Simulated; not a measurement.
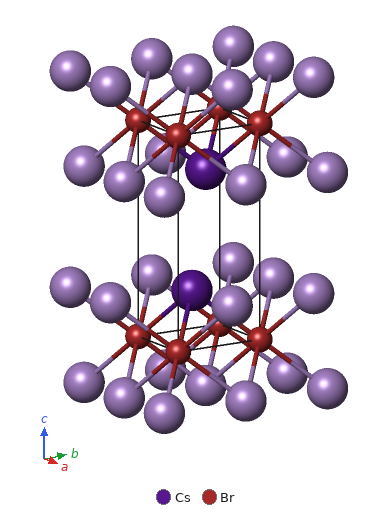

The image is a ball-and-stick drawing of a crystal, viewed slightly off an axis. The conventional unit cell is drawn as a box. Outside the box, the atoms bonded to those within are drawn, in fainter colours.

Cs₂Br, space group P-3m1 (No. 164), a = 5.121 Å, b = 5.121 Å, c = 9.011 Å, α = 90.00°, β = 90.00°, γ = 120.00°. The structure comes from a structure type filled with these elements by a generator (whether the compound takes this form wasn't checked). Earlier steps of the study may have refined or changed the cell and positions. An electronic-structure calculation with the program was run on it.

This one geometry was computed with an electronic-structure code (DFT, plane waves, PAW) at four levels of theory: r2SCAN, PBE+D3(BJ), PBEsol and PBE+D3(BJ) with spin-orbit coupling.

How does the band gap change with the level of theory?

All levels give a metal.

Collect the results in a table.

| level | cutoff (eV) | k-mesh of the run's cell | gap (eV) | pressure (GPa) |
| --- | --- | --- | --- | --- |
| r2SCAN | 500 | 12×12×6 | metal | 0.2 |
| PBE+D3(BJ) | 420 | 12×12×6 | metal | 0.0 |
| PBEsol | 420 | 12×12×6 | metal | -0.2 |
| PBE+D3(BJ) with spin-orbit coupling | 420 | 12×12×6 | metal | 0.0 |

Gaps are taken on the k-mesh, the band path or extra points of each run.

Wall-clock times with 3 atoms in the input: PBE+D3(BJ) single point, 44 s; PBEsol single point, 44 s; r2SCAN single point, 78 s; PBE+D3(BJ) single point with spin-orbit coupling, 2.1 min. They ran on one thread of Intel Xeon 6975P-C (Granite Rapids). Each time covers all that its run computed. The hosts were shared with other jobs. The program was a development build.
